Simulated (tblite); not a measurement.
**BBrF2: frequency calculation**

BBrF2, SMILES FB(F)Br, computed with GFN2-xTB, R-SCC (tblite 0.8.0).

The geometry was optimised with GFN2-xTB.

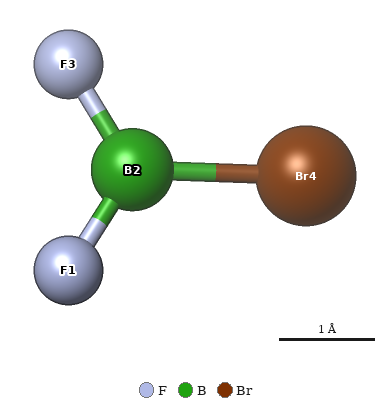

The input geometry (ball-and-stick view, seen at a tilt; atoms are numbered from 1 in the order of the input). Bond lengths as drawn: B–Br 1.85 Å and B–F 1.31 Å.

### Summary

| quantity | value |
| --- | --- |
| outcome | converged |
| total energy | −14.910403 hartree |
| basis functions | 21 |
| largest force | 0.001 eV/Å |
| HOMO | −12.63 eV |
| LUMO | −7.50 eV |
| zero-point energy | 0.009465 hartree |
| dipole moment | 2.52 D |
| wavenumbers, lowest and highest | 270 and 1348 cm⁻¹ |
| hardware | 1 thread of Arm Neoverse N1, 98 GiB of memory available, shared host |
| peak memory | 0.069 GiB |

### The input (run.py)
```python
import json
import numpy as np
from tblite.interface import Calculator
from tblite.interface import symbols_to_numbers
from ase.data import atomic_masses

symbols = list(map(str, np.loadtxt("start.xyz", skiprows=2, usecols=0, dtype=str, ndmin=1)))
numbers = np.array(symbols_to_numbers(symbols))
positions = np.loadtxt("start.xyz", skiprows=2, usecols=(1, 2, 3), ndmin=2) / 0.5291772

tb = Calculator("GFN2-xTB", numbers, positions, charge=0, uhf=0)
tb.set("verbosity", 0)
tb.set("accuracy", 0.01)
sp = tb.singlepoint()
h = 0.005  # bohr
n = positions.size
H, D = np.zeros((n, n)), np.zeros((n, 3))
for a in range(n):
    g, d = [], []
    for sign in (1, -1):
        x = positions.ravel().copy()
        x[a] += sign * h
        tb.update(x.reshape(-1, 3))
        y = tb.singlepoint()
        g.append(y.get('gradient').ravel())
        d.append(y.get('dipole'))
    H[a], D[a] = (g[0] - g[1]) / (2 * h), (d[0] - d[1]) / (2 * h)
mass = np.repeat(atomic_masses[numbers], 3)
H = (H + H.T) / 2 / np.sqrt(np.outer(mass, mass))
# project out translations and rotations
com = positions - atomic_masses[numbers] @ positions / atomic_masses[numbers].sum()
T = [np.tile(v, len(numbers)) for v in np.eye(3)] + [np.cross(com, v).ravel() for v in np.eye(3)]
U, sv, _ = np.linalg.svd((np.array(T) * np.sqrt(mass)).T)
Q = U[:, (sv > 1e-3 * sv.max()).sum():]
w, V = np.linalg.eigh(Q.T @ H @ Q)
freq = np.sign(w) * np.sqrt(np.abs(w)) * 5140.487
inten = (((Q @ V).T / np.sqrt(mass)) @ D) ** 2
inten = inten.sum(axis=1) * 974.88
print(f"E = {sp.get('energy'):.8f} Eh, max gradient {np.abs(sp.get('gradient')).max():.2e} Eh/bohr")
print("mode   frequency/cm^-1   IR/(km/mol)")
for i, (v, s) in enumerate(zip(freq, inten), 1):
    print(f"{i:4d} {v:14.2f} {s:14.3f}")
zpe = freq[freq > 0].sum() / 2 / 219474.63
print(f"imaginary modes: {(freq < -10).sum()}, zero-point energy {zpe:.6f} Eh = {zpe * 627.5095:.4f} kcal/mol")
out = {k: np.asarray(sp.get(k)).tolist() for k in ("energy", "gradient", "charges", "dipole", "orbital-energies", "orbital-occupations")}
out.update(symbols=symbols, positions=(positions * 0.529177210903).tolist(), frequencies=freq.tolist(), intensities=inten.tolist(), zpe=zpe)
json.dump(out, open("results.json", "w"))
```

### File start.xyz
```
4
start geometry
F     -0.218297    -1.351898    -0.109440
B     -0.107522    -0.053221    -0.019134
F     -1.202481     0.648644    -0.143385
Br     1.528300     0.756475     0.271958
```

Run as:
```bash
python run.py
```

### The program's output
```
E = -14.91040342 Eh, max gradient 2.00e-05 Eh/bohr
mode   frequency/cm^-1   IR/(km/mol)
   1         269.94         12.321
   2         324.16         30.940
   3         447.38        165.681
   4         595.21         13.838
   5        1170.48        408.511
   6        1347.63        450.174
imaginary modes: 0, zero-point energy 0.009465 Eh = 5.9396 kcal/mol
```

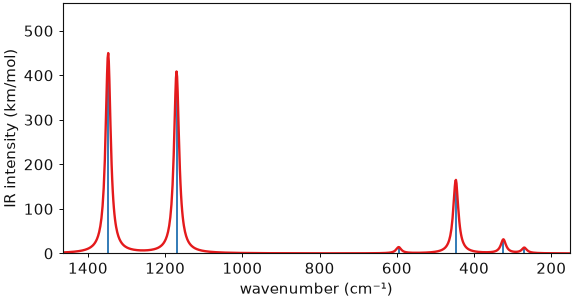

Harmonic infrared spectrum, unscaled: sticks (degenerate modes added up, dark ones marked on the axis) with a Lorentzian envelope of 16 cm⁻¹ full width, scaled to the tallest stick. 6 modes from 270 to 1348 cm⁻¹, none imaginary. The strongest line is at 1348 cm⁻¹ (450 km/mol). All modes, in cm⁻¹ (km/mol): 270 (12.3), 324 (31), 447 (166), 595 (13.8), 1170 (409), 1348 (450).

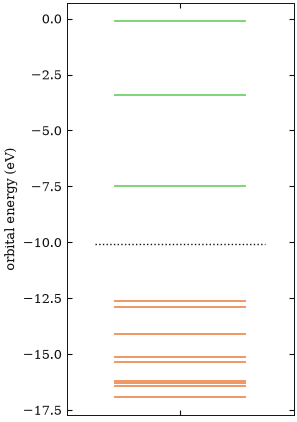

Orbital energies near the frontier; the dotted line parts filled from empty levels, and levels within 0.02 eV of each other stand side by side. Highest filled −12.63 eV, lowest empty −7.50 eV, 5.13 eV apart.

Timing: the tblite run behind this (4 atoms in its input) took 0.32 s on one thread of Arm Neoverse N1. The machine was shared with other jobs.
